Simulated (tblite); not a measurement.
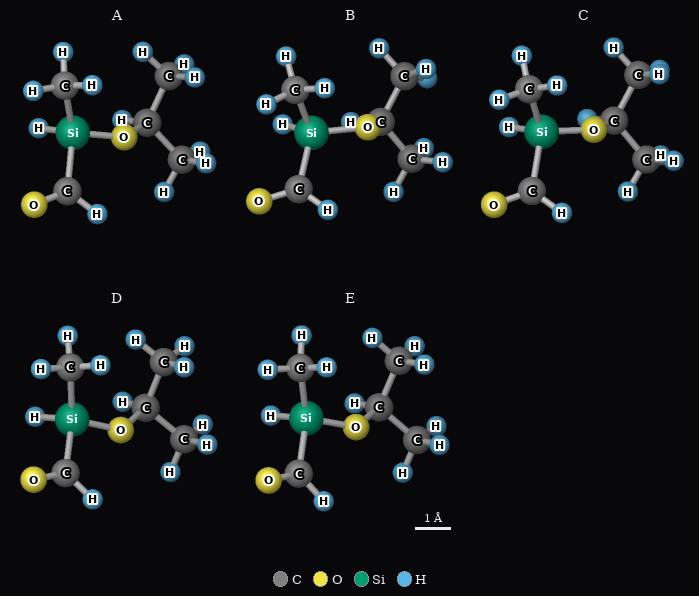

5 geometries from one relaxation of C5H12O2Si, in shuffled order. Style: ball-and-stick. Shown from a free direction.

Level of theory: GFN2-xTB geometry optimisation, gas phase (tblite 0.8.0). 

> Put them in the order of the run, from the start to the converged end.

B, C, A, E, D. They are steps 0, 22, 62, 83, 142, at +17.2 kcal/mol, +2.64 kcal/mol, +1.37 kcal/mol, +0.52 kcal/mol relative to the last. After 142 geometry steps the energy has fallen by 17.2 kcal/mol. The largest move after the best rigid fit is that of an O atom, 0.88 Å. Largest moves by element: O 0.88 Å, H 0.84 Å, C 0.44 Å, Si 0.25 Å. Among the contacts that change: O–Si 1.687 → 1.617 Å, C–Si 1.851 → 1.914 Å, C–H 1.127 → 1.086 Å, C–Si 1.866 → 1.904 Å. Bond angles that change, for instance: C–O–Si 116.6° → 132.5°, O–Si–C 110.9° → 99.8°, O–Si–C 107.8° → 116.0°. Among other motions, groups turn about O–Si by about 60°, C–O by about 50°.

Cost: the GFN2-xTB geometry optimisation behind this (20 atoms in its input) needed 1.9 s (wall time) on one thread of Arm Neoverse N1, with a peak memory of 0.18 GiB. The host was shared, so the time is rough.
